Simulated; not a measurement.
# ClFH4W: molecular dynamics, part 2 of 2

The plan is to follow the molecule's vibrations and see whether its bonds hold. The start is relaxed first. Runs: 40 steps of 4 fs at constant energy, with velocities drawn for 500 K; 40 steps of 2.5 fs under a Langevin thermostat at 700 K.

RKS revPBE-D4/def2-SVP.

**5. Positions and forces**

Positions (Å) and forces (eV/Å):

```xyz
7
time_fs=20.0 T=432 dE=0.5505
W    -0.360   -0.368    0.007   -1.940   -3.546    1.276
H     0.313    0.336    1.492   -0.346   -0.401   -1.103
H     1.284    0.007   -0.098   -0.150    0.247    0.122
H    -0.108    1.102   -0.163    1.552    4.183   -0.699
F    -2.133    0.415   -0.021    0.840   -0.376   -0.050
Cl    0.463   -2.499   -0.016    0.367   -0.266   -0.037
H     0.367   -0.038   -1.507   -0.324    0.160    0.492
7
time_fs=40.0 T=379 dE=0.2462
W    -0.363   -0.360    0.016    1.264   -0.598   -0.916
H     0.520    0.307    1.156    0.703    0.788    1.588
H     1.310    0.008   -0.125   -0.338   -0.247   -0.261
H     0.119    1.246   -0.413   -0.433   -0.402    0.395
F    -2.081    0.333   -0.057   -1.335    0.749   -0.167
Cl    0.444   -2.498   -0.030    0.074   -0.164    0.001
H     0.275    0.008   -1.445    0.064   -0.127   -0.640
7
time_fs=60.0 T=188 dE=0.7146
W    -0.349   -0.362    0.028   -0.880    3.051   -0.165
H     0.492    0.553    1.320   -0.359   -0.561   -1.034
H     1.146    0.025   -0.536    0.591   -0.066    0.009
H     0.102    1.552   -0.443   -0.610   -2.135    0.382
F    -2.161    0.342   -0.117    1.226   -0.570    0.107
Cl    0.429   -2.506   -0.046   -0.009    0.127   -0.030
H    -0.152   -0.081   -1.655    0.043    0.152    0.731
7
time_fs=80.0 T=2705 dE=3.8065
W    -0.358   -0.366    0.044    0.745   -1.232   -0.436
H     0.526    0.730    0.876    0.598    0.530    0.842
H     1.173   -0.191   -0.676   -0.284    0.501    0.013
H     0.660    3.417   -1.418   -0.106   -0.350    0.132
F    -2.087    0.287   -0.155   -0.651    0.344    0.003
Cl    0.424   -2.517   -0.067   -0.320    0.249    0.199
H    -0.284    0.213   -1.478    0.019   -0.043   -0.753
7
time_fs=100.0 T=2679 dE=3.7770
W    -0.353   -0.383    0.053    0.037    0.429   -1.096
H     0.595    0.488    1.201   -0.116   -0.032   -0.335
H     0.948    0.553   -0.594   -0.619   -0.319    0.203
H     1.355    6.281   -2.726   -0.002   -0.007    0.004
F    -2.105    0.273   -0.176    0.244   -0.201    0.490
Cl    0.397   -2.506   -0.075   -0.142   -0.034    0.177
H    -0.368   -0.217   -1.647    0.598    0.164    0.557
7
time_fs=120.0 T=2543 dE=3.9108
W    -0.353   -0.394    0.048    0.210    1.221    0.713
H     0.603    0.256    1.405   -0.945   -0.441   -0.592
H     0.471    0.957   -0.345    0.728    0.704    0.051
H     2.023    9.060   -3.998   -0.001   -0.002    0.001
F    -2.113    0.234   -0.120    0.323   -0.379    0.071
Cl    0.363   -2.513   -0.065    0.254   -0.778   -0.010
H     0.681   -0.215   -1.276   -0.570   -0.326   -0.233
7
time_fs=140.0 T=2521 dE=3.9353
W    -0.352   -0.382    0.039   -0.269   -1.481   -0.801
H    -0.221   -0.181    1.638    1.143    0.303    1.301
H     0.822    0.842    0.492   -0.490   -0.495   -0.510
H     2.690   11.833   -5.268    0.000   -0.001    0.000
F    -2.101    0.131   -0.051   -0.774    0.312   -0.428
Cl    0.347   -2.582   -0.047   -0.327    0.632    0.136
H     0.607   -0.236   -1.353    0.718    0.730    0.302
7
time_fs=160.0 T=2339 dE=4.0520
W    -0.341   -0.391    0.037    0.648    0.538    1.358
H     0.369   -0.624    1.629   -0.910    0.251   -0.807
H     0.853    0.662    0.663   -0.435   -0.089    0.308
H     3.356   14.602   -6.535    0.000   -0.001    0.000
F    -2.193    0.074   -0.054    1.434   -0.302    0.175
Cl    0.304   -2.598   -0.023   -0.154    0.489   -0.493
H     0.673    0.835   -0.724   -0.583   -0.887   -0.542
```

Reading of run 1. The run blows up, reaching 5840 K, so it describes no real motion.

**6. Run 2**

40 steps of 2.5 fs under a Langevin thermostat at 700 K, from the relaxed start.

input.yaml reads:

```yaml
crystal:
  periodic: [false, false, false]
  atoms:
    - { symbol: W, position_ang: [-0.37046, -0.372306, 0.0] }
    - { symbol: H, position_ang: [0.213988, 0.286255, 1.425946] }
    - { symbol: H, position_ang: [1.284543, -0.048368, 0.0] }
    - { symbol: H, position_ang: [0.117335, 1.232261, 0.0] }
    - { symbol: F, position_ang: [-2.08272, 0.451238, 0.0] }
    - { symbol: Cl, position_ang: [0.493326, -2.505335, 0.0] }
    - { symbol: H, position_ang: [0.213988, 0.286255, -1.425946] }
basis:
  gaussian: { orbitals: def2-SVP }
hamiltonian:
  xc: revpbe
  dispersion: d4
md:
  timestep: 2.5
  n_steps: 40
  ensemble: nvt_langevin
  temperature: 700.0
  initial_velocities: maxwell_boltzmann
  seed: 724977
  friction: 0.001
```

Run with:

```bash
> dft run input.yaml --threads 1 --pin off --max-ram 2048MiB --backend cpu --events-out ev --progress --plain --runs-dir out
```

Standard output, cut to the lines that bear on the results:

```text
Warning: RAYON_NUM_THREADS=1 ignored (pool sized by the plan → 1); use --threads N
[...]
Functional definition: revPBE
[...]
882 factors; their error is unknown
[...]
mean field -17123.67330054 eV, -629.2833869522 hartree, gradient 2.7e-5 eV, S^2 0.000000; 0 other end points of the search recorded, 0 dependent functions left out
[...]
reference -17123.67337438 eV, -629.2833896658 hartree; 22, 22 occupied and 62, 62 virtual orbitals, 882 factors
md step     0: t =     0.00 fs  T =   600.0 K  F+E_penalty+E_count = -17124.07611012 eV  E_kin = 0.542892 eV  (30 SCF iters)
[...]
md step    10: t =    25.00 fs  T =   425.3 K  F+E_penalty+E_count = -17123.88025160 eV  E_kin = 0.384787 eV  (38 SCF iters, 53 dispersion substeps)
[...]
md step    20: t =    50.00 fs  T =   430.9 K  F+E_penalty+E_count = -17123.78644422 eV  E_kin = 0.389847 eV  (40 SCF iters, 53 dispersion substeps)
[...]
md step    39: t =    97.50 fs  T =   586.7 K  F+E_penalty+E_count = -17123.91700312 eV  E_kin = 0.530851 eV  (38 SCF iters, 53 dispersion substeps)
[...]
md step    40: t =   100.00 fs  T =   502.1 K  F+E_penalty+E_count = -17123.81304871 eV  E_kin = 0.454301 eV  (30 SCF iters, 53 dispersion substeps)
Total energy: -17123.81312303 eV, -629.2885253338 hartree
Atom 0 at    -0.369061    -0.345303    -0.008492 Å, force     0.057980    -1.968371    -0.723195 eV/Å
Atom 1 at    -0.503994     0.189901     1.577004 Å, force    -0.174307    -0.395050    -0.069792 eV/Å
Atom 2 at     1.043748     0.155448     0.850723 Å, force    -0.402571    -0.353268    -0.330418 eV/Å
Atom 3 at    -0.240589     1.109513     0.525470 Å, force     0.270336     2.482003     0.458417 eV/Å
Atom 4 at    -2.209315     0.162164    -0.357112 Å, force     1.046009    -0.190991     0.236167 eV/Å
Atom 5 at     0.749517    -2.405888     0.123662 Å, force    -0.279780     0.627567     0.083066 eV/Å
Atom 6 at     0.691230     0.607576    -0.985853 Å, force    -0.517666    -0.201890     0.345755 eV/Å
Dipole moment:    -0.087427    -0.125149    -0.125724 e Å
```

It took 2 min on 1 thread of Arm Neoverse V2, shared host; peak memory 0.14 GiB.

**7. The trajectory**

The trajectory, every 3 steps (energies from step 0):

```tsv
time (fs)	T (K)	potential energy change (meV/atom)
0.0	600	0.0
7.5	287	43.1
15.0	289	43.6
22.5	440	22.9
30.0	348	41.2
37.5	321	44.5
45.0	362	43.6
52.5	611	15.4
60.0	351	58.5
67.5	292	64.5
75.0	373	52.2
82.5	343	52.4
90.0	248	65.8
97.5	587	22.7
100.0	502	37.6
```

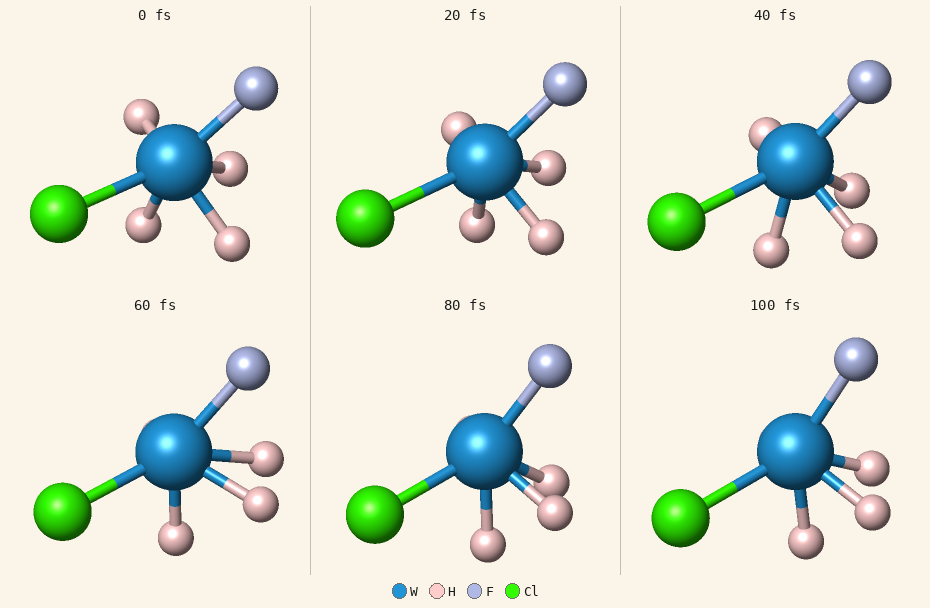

The system at six times, viewed from a free direction. Sticks join atoms within a bonding distance in each frame.

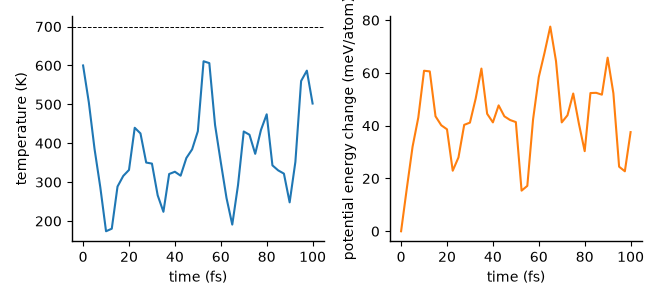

Traces against time; each panel has its own scale. The dashed line is the set temperature.

**8. Positions and forces**

Positions (Å) and forces (eV/Å):

```xyz
7
time_fs=12.5 T=180 dE=0.4241
W    -0.374   -0.367    0.003   -1.533    1.749    1.027
H     0.028    0.171    1.616   -0.038   -0.022   -0.957
H     1.099    0.355    0.192    0.481   -0.409   -0.183
H    -0.226    1.398   -0.039    0.417   -1.087    0.295
F    -2.116    0.473   -0.035    0.368   -1.111   -0.062
Cl    0.551   -2.537    0.013   -0.114    0.756   -0.027
H     0.184    0.379   -1.375    0.419    0.125   -0.092
7
time_fs=25.0 T=425 dE=0.1959
W    -0.386   -0.356    0.002    1.567    0.443    0.985
H     0.022    0.308    1.544   -0.288   -0.587   -0.566
H     1.258    0.042    0.195   -0.242   -0.198    0.234
H     0.050    1.295    0.300   -0.292   -0.713   -0.374
F    -2.118    0.426   -0.072    0.145   -0.088    0.000
Cl    0.601   -2.548    0.028   -0.596    1.208   -0.028
H     0.479    0.446   -1.188   -0.294   -0.065   -0.251
7
time_fs=37.5 T=321 dE=0.3116
W    -0.390   -0.351    0.000    1.762   -3.008   -0.627
H    -0.121    0.107    1.569   -0.031    0.189    0.202
H     1.267   -0.380    0.483   -0.293    0.979    0.040
H     0.233    1.121    0.324    0.127    0.568    0.153
F    -2.123    0.371   -0.108   -0.470    0.576    0.136
Cl    0.634   -2.514    0.052   -0.937    0.725   -0.161
H     0.502    0.423   -1.225   -0.157   -0.028    0.258
7
time_fs=50.0 T=431 dE=0.2897
W    -0.381   -0.366   -0.001   -0.356   -1.392   -1.798
H    -0.392    0.024    1.563    0.016    0.756    0.993
H     1.052    0.064    0.759    0.399   -0.669   -0.213
H     0.164    1.103    0.307   -0.321    1.486    0.533
F    -2.153    0.356   -0.145    0.342   -0.201    0.104
Cl    0.642   -2.446    0.063   -0.119    0.130    0.065
H     0.476    0.526   -1.182    0.038   -0.110    0.317
7
time_fs=62.5 T=259 dE=0.4735
W    -0.373   -0.381   -0.005   -1.900    1.995   -0.322
H    -0.639    0.373    1.435    0.262   -0.042    0.813
H     1.089    0.033    0.730   -0.210    0.280    0.251
H    -0.492    1.280    0.527    1.217   -0.372   -0.043
F    -2.150    0.334   -0.177    0.092   -0.955   -0.500
Cl    0.646   -2.366    0.079    0.506   -1.096    0.086
H     0.567    0.599   -0.968    0.033    0.190   -0.285
7
time_fs=75.0 T=373 dE=0.3654
W    -0.379   -0.379   -0.010    0.366    3.250    2.148
H    -0.545    0.281    1.583   -0.090   -0.475   -0.649
H     0.984    0.065    0.844    0.439   -0.530    0.030
H     0.024    1.271    0.634   -0.867   -1.090   -0.791
F    -2.131    0.260   -0.235   -0.709    0.012   -0.149
Cl    0.670   -2.331    0.102    0.505   -1.441   -0.032
H     0.516    0.650   -0.935    0.355    0.275   -0.556
7
time_fs=87.5 T=322 dE=0.3624
W    -0.377   -0.360   -0.009    1.103   -0.228    0.874
H    -0.506   -0.104    1.716    0.043    0.412   -1.038
H     1.092   -0.308    0.886   -0.303    0.899   -0.161
H     0.111    1.217    0.437   -0.392   -0.523    0.203
F    -2.159    0.198   -0.299   -0.301    0.218    0.171
Cl    0.713   -2.352    0.120   -0.241   -0.799   -0.340
H     0.531    0.585   -1.100    0.091    0.021    0.292
7
time_fs=100.0 T=502 dE=0.2631
W    -0.369   -0.345   -0.009    0.058   -1.968   -0.723
H    -0.504    0.190    1.577   -0.174   -0.395   -0.070
H     1.044    0.155    0.851   -0.403   -0.353   -0.330
H    -0.241    1.109    0.525    0.270    2.482    0.458
F    -2.209    0.162   -0.357    1.046   -0.191    0.236
Cl    0.750   -2.406    0.124   -0.280    0.628    0.083
H     0.691    0.608   -0.986   -0.518   -0.202    0.346
```

Reading of run 2. Against a set 700 K the second half averages 408 K with a spread of 117 K; 45 meV/atom has gone into potential energy, and a thermostat that acts over some 1000 fs has not made it up in 100 fs. A step of 2.5 fs is long for atoms as light as 1 u, and this run prints no conserved energy by which to check it. No bond forms or breaks.

**9. Results**

The summary covers parts 1 to 2.

| quantity | value |
| --- | --- |
| relaxation of the start | 10 moves, 3.877 eV lower |
| run 1: length | 40 steps of 4 fs |
| run 1: temperature, first and last step | 500 and 2339 K |
| run 1: temperature, second half | mean 2572 K, from 2293 to 2873 K |
| run 1: potential energy, second half | +554 meV/atom from this run's first step |
| run 1: largest change of the total energy | 771.14 meV/atom |
| run 1: bonds formed or broken | 1 |
| run 2: length | 40 steps of 2.5 fs |
| run 2: temperature, first and last step | 600 and 502 K |
| run 2: temperature, second half | mean 408 K, from 191 to 611 K |
| run 2: potential energy, second half | +45 meV/atom from this run's first step |
| run 2: bonds formed or broken | 0 |

Mean temperatures of the second halves: none that means anything (unstable run), 408 K. Bonds changed in run 1 (an artefact of the unstable or too long step). A run of 100 fs with 7 atoms shows the motion but fixes no equilibrium value. The nuclei move classically, without zero-point motion, which matters most for hydrogen.
